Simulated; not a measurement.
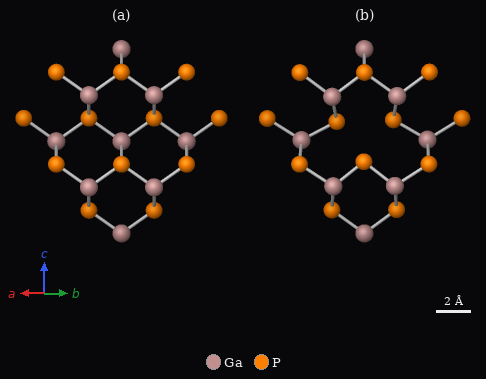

Left: perfect GaP. Right: the same region with one point defect, after relaxing the atoms in a supercell of 64 sites. A ball-and-stick model of the atoms within 6.0 Å of one point, in a slice 4.2 Å thick across the line of sight, seen along [110].

Level of theory: DFT, PBEsol, PAW, plane waves. (plane-wave cutoff 420 eV; k-point mesh 1 × 1 × 1; mesh shifted by (0.25, 0.25, 0.25); no spin polarisation) Fermi-Dirac smearing of 0.01 eV. A uniform background neutralises the charged cell. The axes drawn are those of the host's conventional cell.

> Which defect is it?

A gallium atom is taken out (a vacancy).

The charge state of the cell is −3.

> How does the lattice respond?

Around the empty Ga site the host had 4 P at 2.35 Å; after relaxation the nearest atoms are 4 P at 2.01 to 2.12 Å. Of the host's atoms, a phosphorus atom moves furthest from its site, by 0.36 Å.

Limits of the set-up: the cell is charged, on a uniform background, and energies carry no finite-size correction.

Time and hardware: the PBEsol relaxation behind this (63 atoms in its input) needed 5.6 s on one NVIDIA H100 GPU, with 4 threads of AMD EPYC 7R13. The machine was shared with other jobs. The program was a development build.
